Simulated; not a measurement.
# Atomic motion in the optical modes of SiGe

A single layer of SiGe with a hexagonal cell, 0.5 Å from its lowest to its highest nuclei; a = 3.875 Å in the plane. Drawn are two of the zone-centre modes. The arrows give direction and relative size of each atom's displacement. Modes computed with LDA by linear response (a plane-wave cutoff of 420 eV and 12 × 12 × 1 k-points).

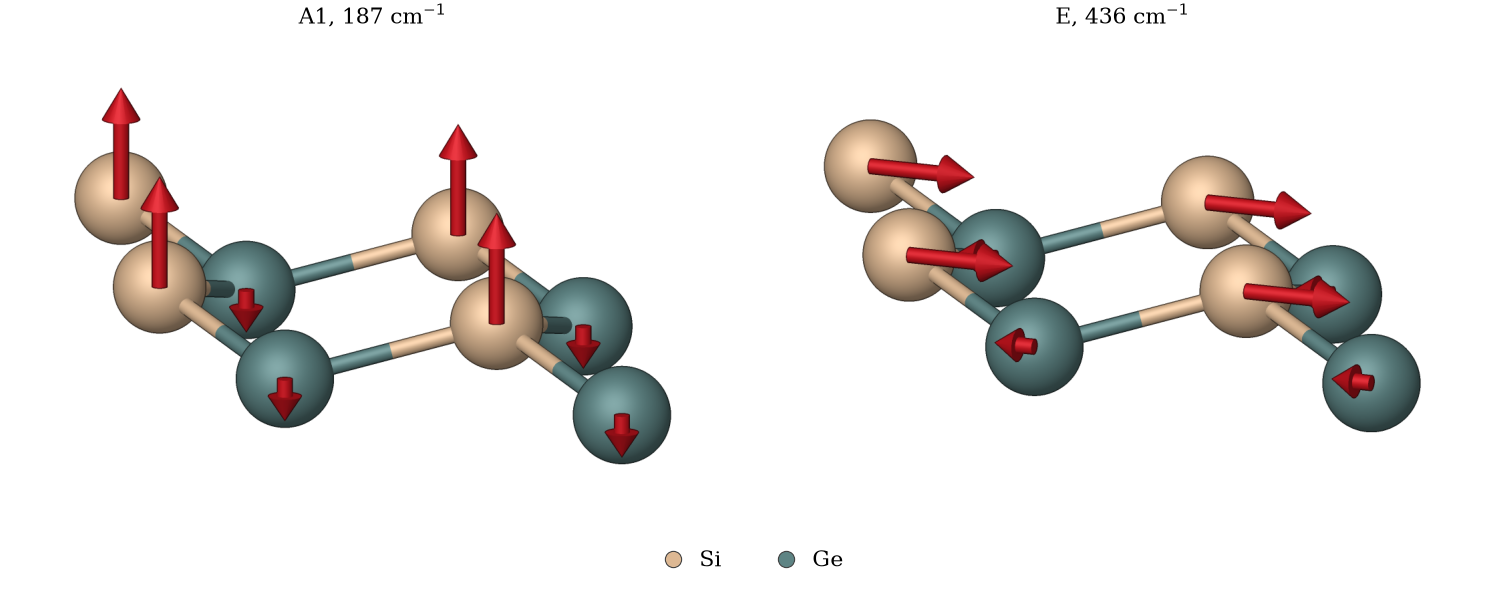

The A1 mode at 187 cm⁻¹: the Si and Ge atoms move against each other, Si 2.6 times as far as Ge, the inverse of their mass ratio. The E mode at 436 cm⁻¹ is twofold, so the motion can also point elsewhere; in it the Si and Ge atoms move against each other, Si 2.6 times as far as Ge, the inverse of their mass ratio.

The run (DFPT phonons, LDA, SiGe, 2 atoms, k-mesh 12×12×1, cutoff 420 eV) took 16 s on 8 threads of Arm Neoverse V1, shared host.
